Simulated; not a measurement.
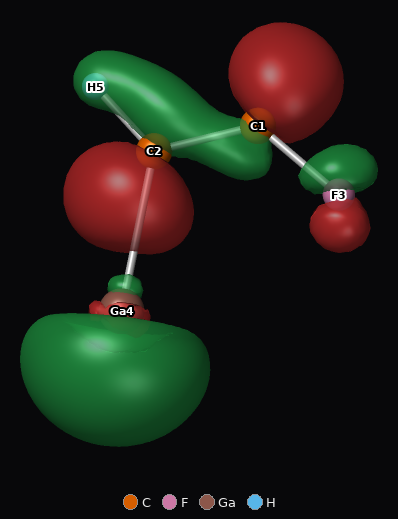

C2HFGa (SMILES F/[C]=[CH]\[Ga]) (doublet). The HOMO (α) at ±0.15 Å⁻³ᐟ² (green and red are the two phases), seen across its widest extent.

Geometry: r2SCAN-D4/def2-SVP.

Level of theory: isolated molecule in a Gaussian basis; Kohn-Sham density functional theory, functional PBE0.

Input

```
crystal:
  periodic: [false, false, false]
  atoms:
    - {symbol: C, position_ang: [-0.718256, -0.405421, -0.394958]}
    - {symbol: C, position_ang: [0.318487, -1.143321, -0.771052]}
    - {symbol: F, position_ang: [-1.920291, -0.393537, -0.966022]}
    - {symbol: Ga, position_ang: [-0.034495, -2.343846, -2.375084]}
    - {symbol: H, position_ang: [1.257907, -1.058109, -0.212061]}
basis:
  gaussian:
    orbitals: def2-TZVPD
output: {forces: true, orbitals: {seedname: orbitals}}
hamiltonian:
  xc: {name: PBE0}
magnetization:
  spin_polarized: true
  initial_magnetization: 1
```

Command:

```sh
dft run input.yaml --threads 1 --pin off --max-ram 2610MiB --events-out events.jsonl --progress --plain --runs-dir runs
```

> Describe this orbital and give its energy.

By Hirshfeld shares it lies mainly on Ga4 (about 45 %), C1 (about 25 %) and C2 (about 20 %); it is symmetric in the molecular plane (an in-plane orbital: σ, lone-pair or in-plane π type). Its energy is −5.86 eV.

Timing: the run behind this (5 atoms in its input) took 12 s on one thread of Arm Neoverse V2. The host was shared with other jobs. The program was a development build.
